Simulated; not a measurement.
# C2H3AlO: molecular dynamics, part 2 of 2

The plan is to follow the molecule's vibrations and see whether its bonds hold. The start is relaxed first. Runs: 150 steps of 0.5 fs under a Langevin thermostat at 400 K; 150 steps of 0.5 fs under a Langevin thermostat at 200 K. SMILES of the start: O=[C]1[CH2][AlH]1.

RKS PBE/6-31G*. The steps go on from the part before.

### 6 Positions and forces

Positions (Å) and forces (eV/Å):

```xyz
7
time_fs=9.5 T=199 dE=0.1815
O    -0.632   -1.872    1.158    0.095    0.146   -0.231
C    -0.087   -1.083    0.422    0.742    1.593   -0.228
C     0.371    0.342    0.551   -1.902   -1.245    1.069
Al   -0.420    0.023   -1.355   -0.094    0.129    0.272
H     1.311    0.657    0.153    1.307   -0.249   -0.944
H     0.272    0.819    1.547   -0.247   -0.072   -0.070
H    -0.804    1.280   -2.363    0.100   -0.302    0.133
7
time_fs=19.0 T=263 dE=0.1236
O    -0.615   -1.835    1.186    0.584    0.550   -1.004
C    -0.044   -1.053    0.437   -0.878   -0.163    0.879
C     0.353    0.332    0.569   -1.681   -0.536    0.526
Al   -0.413   -0.011   -1.391    0.278   -0.247    0.607
H     1.273    0.502    0.050    1.258    0.566   -0.396
H     0.134    0.854    1.538    0.508   -0.182   -0.553
H    -0.699    1.236   -2.384   -0.070    0.011   -0.059
7
time_fs=28.0 T=219 dE=0.1226
O    -0.583   -1.793    1.200   -1.038   -1.890    1.316
C    -0.038   -1.015    0.501    0.242    0.527   -1.470
C     0.319    0.332    0.562    0.986    1.718   -0.071
Al   -0.402   -0.046   -1.408    0.245   -0.201    0.409
H     1.301    0.539    0.073   -0.213   -0.041   -0.183
H     0.276    0.888    1.522   -0.204   -0.130   -0.064
H    -0.629    1.180   -2.458   -0.019    0.015    0.062
7
time_fs=37.5 T=207 dE=0.0822
O    -0.599   -1.800    1.237    0.536    0.785   -0.722
C    -0.060   -0.984    0.507   -0.472   -0.281    0.222
C     0.325    0.411    0.547    0.899   -0.411   -0.142
Al   -0.377   -0.071   -1.408    0.182   -0.117    0.681
H     1.351    0.596    0.071   -0.920   -0.270    0.142
H     0.289    0.904    1.533   -0.185    0.206   -0.022
H    -0.649    1.151   -2.421   -0.040    0.087   -0.160
7
time_fs=47.0 T=268 dE=0.0984
O    -0.606   -1.790    1.240    0.167    0.667   -0.553
C    -0.110   -0.964    0.497    0.388    0.417    0.519
C     0.321    0.446    0.547   -0.171   -2.010   -1.508
Al   -0.345   -0.108   -1.379   -0.199    0.379    0.142
H     1.273    0.562   -0.052   -0.345    0.093    0.442
H     0.203    1.027    1.433    0.073    0.711    0.959
H    -0.831    1.120   -2.358    0.085   -0.257   -0.002
7
time_fs=56.0 T=194 dE=0.1844
O    -0.612   -1.775    1.243   -0.388   -0.046    0.220
C    -0.130   -0.944    0.510    0.436   -1.256    0.181
C     0.299    0.385    0.525    0.242    1.221   -0.170
Al   -0.316   -0.141   -1.333   -0.682    0.273   -0.963
H     1.199    0.572   -0.076    0.452   -0.158   -0.426
H     0.261    1.132    1.299   -0.314    0.248    1.051
H    -0.997    1.016   -2.301    0.253   -0.282    0.106
7
time_fs=65.5 T=154 dE=0.1658
O    -0.638   -1.780    1.257   -0.363   -0.318    0.599
C    -0.122   -0.977    0.526    0.645   -0.021   -0.583
C     0.283    0.394    0.523   -0.349    0.418    0.954
Al   -0.294   -0.157   -1.312   -0.876   -0.234   -0.903
H     1.139    0.523   -0.162    0.694    0.247    0.236
H     0.215    1.081    1.391    0.113   -0.119   -0.188
H    -1.121    0.843   -2.285    0.137    0.028   -0.114
7
time_fs=75.0 T=302 dE=0.0507
O    -0.652   -1.780    1.274    0.294    0.178   -0.344
C    -0.070   -1.026    0.516   -0.081    0.621    0.422
C     0.272    0.408    0.567    0.032   -0.380    0.066
Al   -0.312   -0.169   -1.331   -0.312    0.071    0.073
H     1.236    0.587    0.044    0.181   -0.136   -0.043
H     0.194    1.053    1.470   -0.243   -0.283   -0.174
H    -1.115    0.735   -2.425    0.129   -0.071    0.000
```

Reading of run 1. Against a set 400 K the second half averages 208 K with a spread of 52 K; 22 meV/atom has gone into potential energy, and a thermostat that acts over some 100 fs has not made it up in 75 fs. The bonds all hold.

### 7 Run 2

150 steps of 0.5 fs under a Langevin thermostat at 200 K, from the relaxed start.

File input.yaml:

```yaml
crystal:
  periodic: [false, false, false]
  atoms:
    - { symbol: O, position_ang: [-0.617647, -1.876069, 1.108517] }
    - { symbol: C, position_ang: [-0.096554, -1.042898, 0.402319] }
    - { symbol: C, position_ang: [0.365488, 0.321434, 0.568384] }
    - { symbol: Al, position_ang: [-0.430021, 0.036064, -1.31467] }
    - { symbol: H, position_ang: [1.317732, 0.481301, 0.012084] }
    - { symbol: H, position_ang: [0.355254, 0.818046, 1.55328] }
    - { symbol: H, position_ang: [-0.833052, 1.194022, -2.375615] }
basis:
  gaussian: { orbitals: "6-31G*" }
hamiltonian:
  xc: pbe
md:
  timestep: 0.5
  n_steps: 150
  ensemble: nvt_langevin
  temperature: 200.0
  initial_velocities: maxwell_boltzmann
  seed: 968976
  friction: 0.5
scf:
  lower_state_search: "off"
```

On the command line:

```console
> dft run input.yaml --threads 1 --pin off --max-ram 2048MiB --backend cpu --events-out ev --progress --plain --runs-dir out
```

What it wrote, shortened:

```text
Warning: RAYON_NUM_THREADS=1 ignored (pool sized by the plan → 1); use --threads N
[...]
Functional definition: PBE
[...]
797 factors; their error is unknown
[...]
mean field -10755.44770761 eV, -395.2554129502 hartree, gradient 2.0e-6 eV, S^2 0.000000; 0 other end points of the search recorded, 0 dependent functions left out
[...]
reference -10755.44774540 eV, -395.2554143390 hartree; 18, 18 occupied and 52, 52 virtual orbitals, 797 factors
md step     0: t =     0.00 fs  T =   171.4 K  F+E_penalty+E_count = -10755.44770761 eV  E_kin = 0.155112 eV  (19 SCF iters)
[...]
md step    18: t =     9.00 fs  T =   158.1 K  F+E_penalty+E_count = -10755.38966743 eV  E_kin = 0.143090 eV  (24 SCF iters)
[...]
md step    36: t =    18.00 fs  T =   178.3 K  F+E_penalty+E_count = -10755.33652296 eV  E_kin = 0.161358 eV  (24 SCF iters)
[...]
md step    54: t =    27.00 fs  T =   204.2 K  F+E_penalty+E_count = -10755.33618622 eV  E_kin = 0.184775 eV  (23 SCF iters)
[...]
md step    72: t =    36.00 fs  T =   224.5 K  F+E_penalty+E_count = -10755.35438270 eV  E_kin = 0.203146 eV  (23 SCF iters)
md step    73: t =    36.50 fs  T =   364.4 K  F+E_penalty+E_count = -10755.35942565 eV  E_kin = 0.329697 eV  (23 SCF iters)
md step    74: t =    37.00 fs  T =   379.1 K  F+E_penalty+E_count = -10755.35600452 eV  E_kin = 0.343002 eV  (23 SCF iters)
```

### 8 The output, continued: dynamics from the start

The log, continued, shortened:

```text
md step    75: t =    37.50 fs  T =   255.3 K  F+E_penalty+E_count = -10755.34561910 eV  E_kin = 0.230958 eV  (23 SCF iters)
[...]
md step    94: t =    47.00 fs  T =   283.8 K  F+E_penalty+E_count = -10755.35524363 eV  E_kin = 0.256795 eV  (24 SCF iters)
[...]
md step   113: t =    56.50 fs  T =   272.5 K  F+E_penalty+E_count = -10755.30259097 eV  E_kin = 0.246537 eV  (24 SCF iters)
[...]
md step   132: t =    66.00 fs  T =   169.9 K  F+E_penalty+E_count = -10755.32641599 eV  E_kin = 0.153717 eV  (24 SCF iters)
[...]
md step   149: t =    74.50 fs  T =   317.1 K  F+E_penalty+E_count = -10755.32397202 eV  E_kin = 0.286880 eV  (23 SCF iters)
[...]
md step   150: t =    75.00 fs  T =   326.2 K  F+E_penalty+E_count = -10755.32759725 eV  E_kin = 0.295156 eV  (23 SCF iters)
Total energy: -10755.32763379 eV, -395.2510003189 hartree
Atom 0 at    -0.584077    -1.903370     1.150574 Å, force    -0.478202    -0.631725     0.418756 eV/Å
Atom 1 at    -0.045993    -1.061154     0.502431 Å, force     0.451817     1.039904    -0.736362 eV/Å
Atom 2 at     0.371147     0.331919     0.630160 Å, force     0.074143    -0.652648     0.064502 eV/Å
Atom 3 at    -0.399524     0.030069    -1.340079 Å, force     0.293789    -0.015691     0.638899 eV/Å
Atom 4 at     1.446068     0.409821     0.355131 Å, force    -0.205337     0.077345    -0.367996 eV/Å
Atom 5 at     0.207684     0.772223     1.627458 Å, force    -0.105378     0.201835     0.089043 eV/Å
Atom 6 at    -0.995221     1.322869    -2.116041 Å, force    -0.030831    -0.019019    -0.106841 eV/Å
Dipole moment:     0.185043     0.315355    -0.120612 e Å
Checks for a lower state left out: stability, starts, cluster_reference, orbital_swaps, neighbouring_geometries, increment
```

Run time: 90 s. Hardware: 1 thread of an x86-64 CPU, shared host; peak memory 0.1 GiB.

### 9 The trajectory

The trajectory, every 6 steps (energies from step 0):

```csv
time (fs),T (K),potential energy change (meV/atom)
0.0,171,0.0
3.0,180,2.6
6.0,241,3.4
9.0,158,8.3
12.0,185,7.6
15.0,128,5.9
18.0,178,15.9
21.0,229,6.9
24.0,139,13.0
27.0,204,15.9
30.0,141,10.8
33.0,285,12.0
36.0,225,13.3
39.0,155,18.6
42.0,168,9.0
45.0,136,16.7
48.0,212,15.1
51.0,325,16.4
54.0,256,14.6
57.0,191,21.3
60.0,153,23.3
63.0,191,16.3
66.0,170,17.3
69.0,189,12.6
72.0,78,15.8
75.0,326,17.2
```

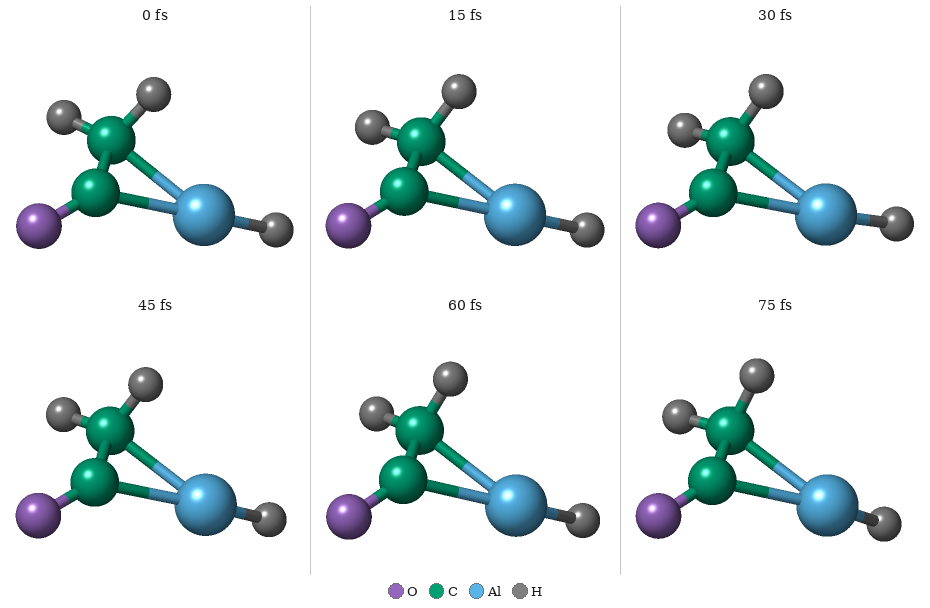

The system at six times, viewed from a chosen angle. Sticks join atoms within a bonding distance in each frame.

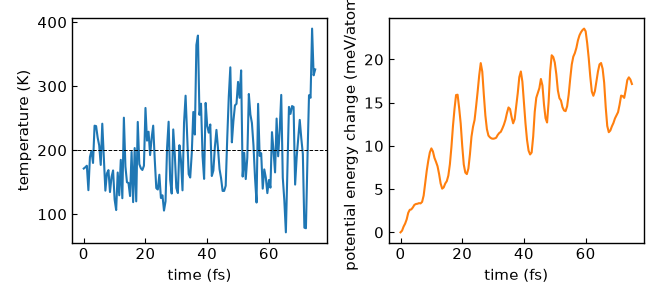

Traces against time; each panel has its own scale. The dashed line is the set temperature.

### 10 Frames from the trajectory

Extended XYZ, with forces in eV/Å:

```xyz
7
time_fs=9.5 T=168 dE=0.0647
O    -0.600   -1.901    1.098   -0.334   -0.381    0.368
C    -0.087   -1.062    0.412    0.728    1.165   -0.551
C     0.360    0.334    0.568   -0.486    0.215    1.172
Al   -0.410    0.044   -1.339    0.031   -0.025    0.207
H     1.355    0.531    0.107   -0.101   -0.224   -0.071
H     0.256    0.869    1.586    0.133   -0.680   -1.157
H    -0.879    1.221   -2.364    0.030   -0.071    0.032
7
time_fs=19.0 T=169 dE=0.1008
O    -0.579   -1.913    1.100    0.236    0.448   -0.221
C    -0.047   -1.056    0.428   -0.300   -0.154   -0.127
C     0.333    0.339    0.555   -1.813   -0.238    1.080
Al   -0.411    0.041   -1.347   -0.031    0.220   -0.365
H     1.286    0.518    0.127    1.550    0.353   -0.707
H     0.140    0.881    1.506    0.216   -0.137   -0.108
H    -0.836    1.287   -2.411    0.142   -0.492    0.448
7
time_fs=28.0 T=154 dE=0.0835
O    -0.580   -1.927    1.102   -0.174   -0.025    0.156
C    -0.082   -1.060    0.434    0.309    0.628   -0.503
C     0.341    0.338    0.583   -0.141   -0.564   -0.436
Al   -0.405    0.047   -1.352    0.327   -0.529    0.650
H     1.369    0.458    0.112   -0.671    0.124    0.477
H     0.114    0.849    1.538    0.481    0.038   -0.068
H    -0.741    1.233   -2.349   -0.130    0.327   -0.277
7
time_fs=37.5 T=255 dE=0.1021
O    -0.560   -1.936    1.120    0.366    0.755   -0.408
C    -0.046   -1.063    0.449   -0.262    0.292    0.127
C     0.348    0.359    0.590   -0.254   -1.256   -0.773
Al   -0.398    0.055   -1.319    0.157   -0.110    0.187
H     1.346    0.464    0.062   -0.452    0.283    0.575
H     0.127    0.900    1.516    0.465    0.160    0.255
H    -0.798    1.301   -2.296   -0.019   -0.125    0.036
7
time_fs=47.0 T=284 dE=0.0925
O    -0.565   -1.935    1.128    0.300    0.734   -0.622
C    -0.060   -1.064    0.442   -0.164    0.264    0.626
C     0.368    0.348    0.623   -0.685   -1.577   -1.135
Al   -0.397    0.042   -1.325    0.392   -0.357    0.923
H     1.371    0.425    0.186    0.411    0.239   -0.250
H     0.252    0.846    1.569   -0.055    0.361    0.851
H    -0.888    1.250   -2.215   -0.199    0.337   -0.393
7
time_fs=56.0 T=118 dE=0.1422
O    -0.580   -1.914    1.113   -0.363   -0.289    0.270
C    -0.052   -1.046    0.475    0.251    0.041   -0.296
C     0.377    0.312    0.623   -0.589    0.538    0.125
Al   -0.386    0.024   -1.329   -0.010    0.602   -0.154
H     1.387    0.474    0.278    0.806   -0.022   -0.851
H     0.263    0.900    1.542   -0.341   -0.201    0.456
H    -0.901    1.351   -2.281    0.246   -0.669    0.450
7
time_fs=65.5 T=72 dE=0.1325
O    -0.576   -1.927    1.154    0.697    1.250   -1.119
C    -0.029   -1.068    0.465   -0.695   -0.638    1.099
C     0.376    0.324    0.624    0.703    0.394    0.134
Al   -0.398    0.016   -1.332    0.306    0.027    0.648
H     1.441    0.473    0.221   -1.080   -0.121    0.111
H     0.226    0.913    1.591    0.092   -0.811   -0.785
H    -0.939    1.297   -2.171   -0.023   -0.102   -0.087
7
time_fs=75.0 T=326 dE=0.1201
O    -0.584   -1.903    1.151   -0.478   -0.632    0.419
C    -0.046   -1.061    0.502    0.452    1.040   -0.736
C     0.371    0.332    0.630    0.074   -0.653    0.065
Al   -0.400    0.030   -1.340    0.294   -0.016    0.639
H     1.446    0.410    0.355   -0.205    0.077   -0.368
H     0.208    0.772    1.627   -0.105    0.202    0.089
H    -0.995    1.323   -2.116   -0.031   -0.019   -0.107
```

Reading of run 2. Against a set 200 K the second half averages 212 K with a spread of 64 K. A friction of 0.5 per fs wipes out velocities within 2 fs: the temperature is held, but the motion is overdamped and says nothing of rates. The bonds all hold.

### 11 Summary of results

The summary covers parts 1 to 2.

```
                               quantity                                    value
                relaxation of the start                 12 moves, 1.392 eV lower
                          run 1: length                      150 steps of 0.5 fs
run 1: temperature, first and last step                            343 and 302 K
        run 1: temperature, second half            mean 208 K, from 112 to 346 K
   run 1: potential energy, second half  +22 meV/atom from this run's first step
          run 1: bonds formed or broken                                        0
                          run 2: length                      150 steps of 0.5 fs
run 2: temperature, first and last step                            171 and 326 K
        run 2: temperature, second half             mean 212 K, from 72 to 390 K
   run 2: potential energy, second half  +17 meV/atom from this run's first step
          run 2: bonds formed or broken                                        0
```

Mean temperatures of the second halves: 208 K, 212 K. No bond formed or broke in any run. 75 fs on 7 atoms is far too short and small for converged averages. The nuclei move classically, without zero-point motion, which matters most for hydrogen.
